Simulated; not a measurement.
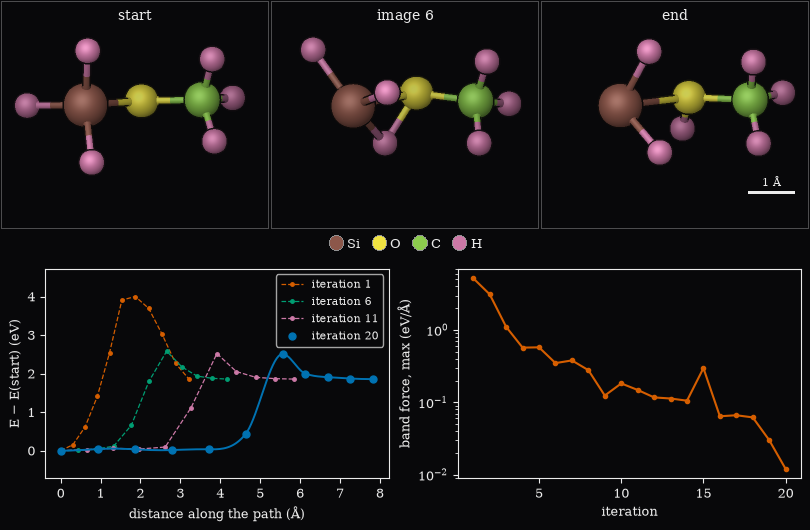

NEB run on CH6OSi. Images are numbered from 0 (start) to 10 (end). The plot follows the band through its iterations. Style: ball-and-stick. Shown at a tilt.

Method: RKS LDA/cc-pVDZ. Settings: 9 movable images; climbing image; force threshold 0.03 eV/Å; iteration limit 60; starting path through a guess of the saddle point.

Q: Judge this run.

A: The run is converged, with reservations. The band converged in 20 iterations. The largest component of the band force went from 5.2 to 0.012 eV/Å. The climbing image converged on the top of the path. Its vibrational analysis gives one imaginary mode (1185i cm⁻¹), as a transition state must have. The first iteration put the highest image at 4.00 eV. The energy climbs by 2.51 eV to image 6 and then falls by 0.65 eV, so the end point sits at +1.86 eV.

Wall-clock times: LDA/cc-pVDZ vibrational analysis, 23 s; LDA/cc-pVDZ path search (9 atoms), 1.8 min. They ran on 2 threads of Arm Neoverse V2. The times give a sense of scale, and aren't a controlled comparison. The hosts were shared with other jobs. The program was a development build.
